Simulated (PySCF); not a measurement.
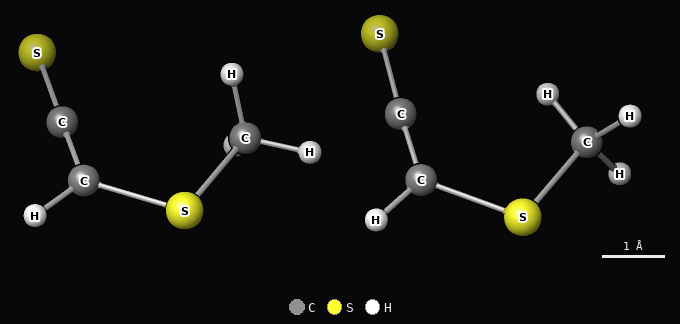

Two geometries of C$_{3}$H$_{4}$S$_{2}$, drawn at one scale. One is the start of a relaxation, the other its converged end. The picture is a ball-and-stick view, seen from a free direction.

The calculation used PySCF, PBE0-D3(BJ)/def2-SVP geometry optimisation, gas phase. 

Q: Which of the two is the end point?

A: The left one is the relaxed one. The start comes from GFN2-xTB. The energy falls by 0.140 eV in 10 geometry steps. Largest force component: 1 eV/Å at the start, 0.0092 eV/Å at the end. The largest move after the best rigid fit is that of an H atom, 0.97 Å. By element the largest moves are H 0.97 Å, S 0.50 Å, C 0.24 Å. Near-neighbour distances that change, for instance: C–C 1.295 → 1.315 Å, C–S 1.820 → 1.800 Å, C–H 1.077 → 1.096 Å, C–S 1.774 → 1.761 Å. Among the angles between lasting bonds that change: C–C–H 122.7° → 118.6°, S–C–H 111.1° → 114.2°, S–C–H 108.5° → 111.4°. Among other motions, groups turn about C–S by about 60°. The run took about 40 core-seconds on a shared host.
